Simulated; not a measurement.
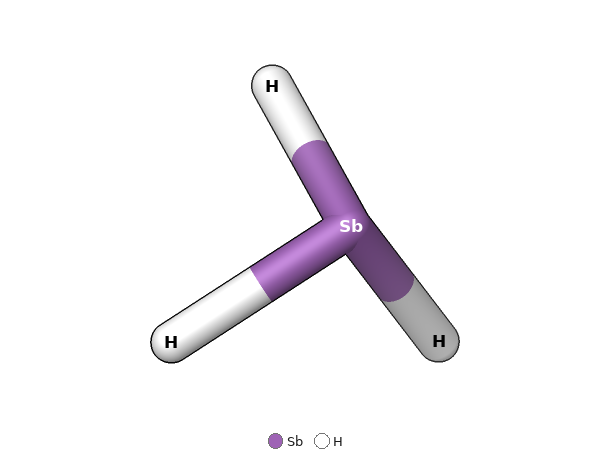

The geometry was computed by an optimisation with PBE0-D4/def2-TZVP. No frequency run is at hand to confirm it as a minimum. Properties computed with RKS PBE0-D4/def2-TZVPPD, core potentials on Sb.

**Give the HOMO–LUMO gap at this level.**

7.31 eV.

**Give the HOMO energy (Kohn–Sham orbital) at this level.**

−7.53 eV.

Run time: the PBE0-D4/def2-TZVPPD run behind this (4 atoms in its input) took 0.5 s of wall time on 4 threads of Arm Neoverse V1. The host was shared, so the time is rough. The program was a development build.
